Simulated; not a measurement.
# Bond angles in 58ZnO–42GeO₂ (mol %) glass

A 58ZnO–42GeO₂ (mol %) glass at 4.79 g/cm³. 104 atoms were held at 4000 K as a melt, then quenched to 300 K at 200 K/ps, with the pair potential of Pedone and co-workers (2006). After that cell and atoms were relaxed with r²SCAN, which took the density from 4.57 to 4.79 g/cm³.

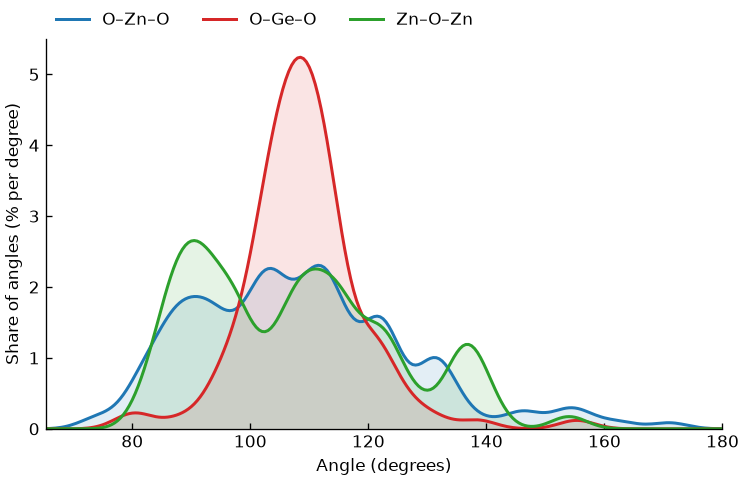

The O–Zn–O angles average 108.7° with a standard deviation of 18.5°; 23 of the 25 Zn atoms have four neighbours and 2 five, counted to 2.4 Å. The O–Ge–O angles average 109.1° with a standard deviation of 9.9°; 17 of the 18 Ge atoms have four neighbours and 1 five, counted to 2.4 Å. The Zn–O–Zn angles average 107.7° with a standard deviation of 16.9°. The curves are smoothed by 3°.

Values given without a source come from calculations.

The run (cell relaxation, r2SCAN, Zn25Ge18O61, 104 atoms, k-mesh 1×1×1, cutoff 500 eV) took 13 min on 4 threads of Arm Neoverse V1, shared host.
